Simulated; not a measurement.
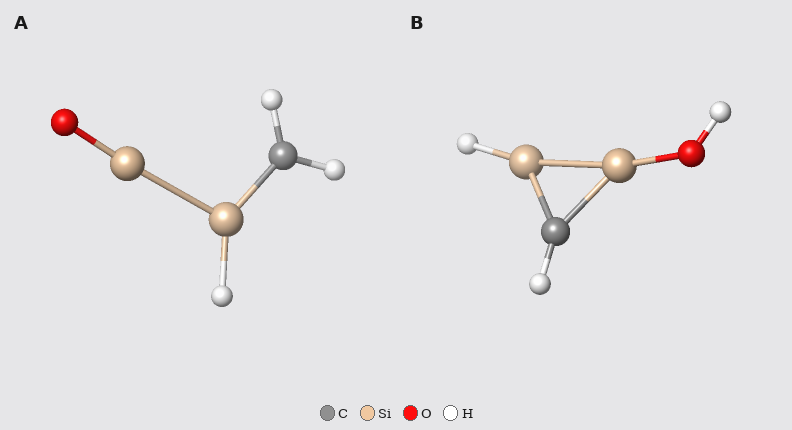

2 stationary structures of one formula. State: charge +1, singlet. Geometries: PBE-D4/def2-SVP. Electronic energies: PBE-D4/def2-SVP, without zero-point energy. No frequency run is at hand to confirm each as a minimum. Each is one conformer, not always the lowest.

**Which is lowest in energy, and by how much?**

B is lowest (Cs); A lies 1.291 eV above it (Cs).

Timing: of two timed runs behind this (inputs of 7 atoms), the shorter needed 8 s of wall time and the longer 15 s, on 2 threads of Arm Neoverse V2. The hosts were shared, so the times are rough. The program was a development build.
